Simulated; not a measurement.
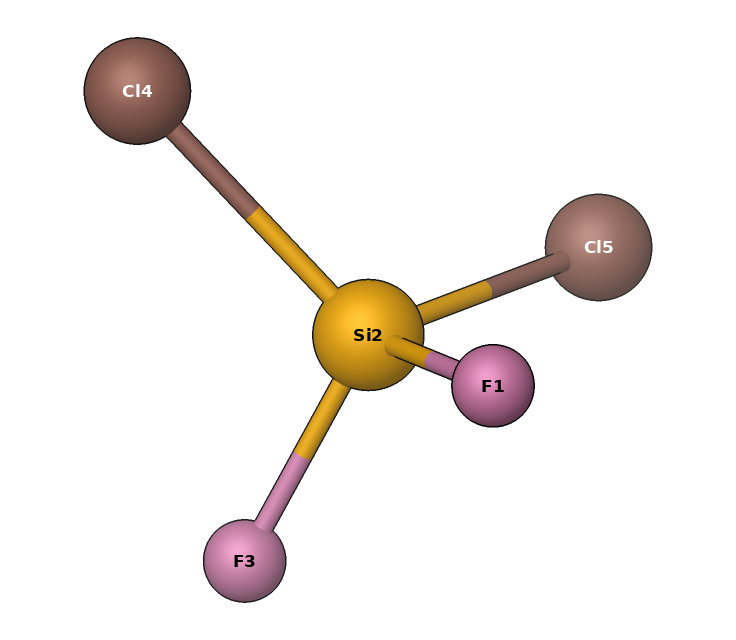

The atoms are numbered. The computed structure is the end point of a PBE-D4/def2-SVP optimisation. No frequency run is at hand to confirm it as a minimum.

What are the angles F1–Si2–F3, F1–Si2–Cl4, Cl4–Si2–Cl5?

```tsv
angle	degrees
F1–Si2–F3	107.7
F1–Si2–Cl4	109.4
Cl4–Si2–Cl5	111.8
```

The run behind this (5 atoms in its input) took 6.5 s of wall time on 2 threads of AMD EPYC 7R13. The host was shared with other jobs. The program was a development build.
